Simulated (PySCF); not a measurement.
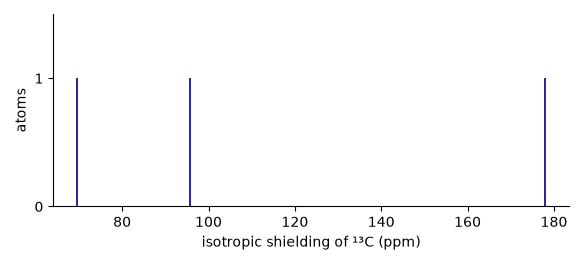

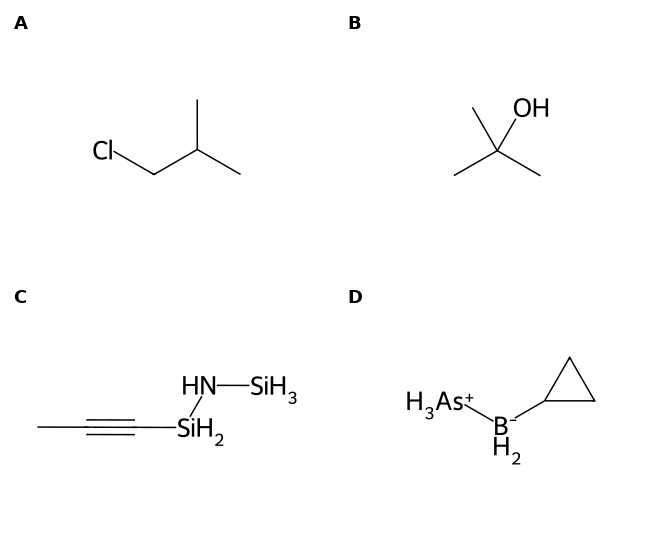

The sticks are computed shieldings of one of the molecules, for one fixed geometry (PBE0-D3(BJ)/def2-SVP) with near-equal lines merged to their mean. Low shielding means a high chemical shift. Method: GIAO CAM-B3LYP/pcSseg-1 NMR shielding, non-relativistic, gas phase (PySCF 2.14.0).

### Match the spectrum to a structure.

C, `CC#C[SiH2]N[SiH3]`. Its 3 C atoms give lines at 69.5, 95.8, 178.0 ppm.

Time and hardware: 4 timed runs behind this (CAM-B3LYP/pcSseg-1 NMR shielding; inputs of 14 to 15 atoms) needed 14 to 27 s of wall time each, on one thread (processor not recorded).
